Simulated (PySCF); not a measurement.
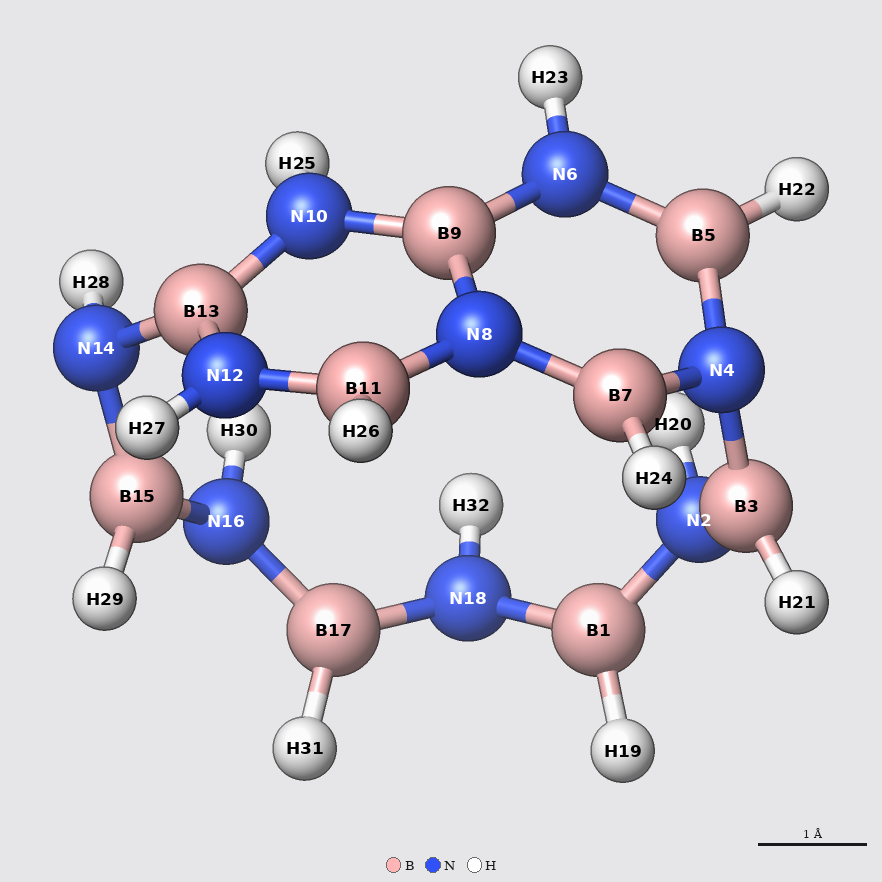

Numbered structure. Geometry: a frame of a GFN2-xTB molecular-dynamics simulation, not a minimum.

Give the bond lengths. Leave out bonds to hydrogen.

| bond | length (Å) | order |
| --- | --- | --- |
| B1–N2 | 1.432 | single |
| B1–N18 | 1.482 | single |
| N2–B3 | 1.422 | single |
| B3–N4 | 1.428 | single |
| N4–B5 | 1.496 | single |
| N4–B7 | 1.437 | single |
| B5–N6 | 1.404 | single |
| N6–B9 | 1.446 | single |
| B7–N8 | 1.429 | single |
| N8–B9 | 1.458 | single |
| N8–B11 | 1.403 | single |
| B9–N10 | 1.404 | single |
| N10–B13 | 1.418 | single |
| B11–N12 | 1.411 | single |
| N12–B13 | 1.435 | single |
| B13–N14 | 1.438 | single |
| N14–B15 | 1.458 | single |
| B15–N16 | 1.420 | single |
| N16–B17 | 1.421 | single |
| B17–N18 | 1.402 | single |

The calculation behind this (32 atoms in its input) took 25 s of wall time on one thread of Arm Neoverse V2, with a peak memory of 0.59 GiB. The host was shared, so the time is rough.
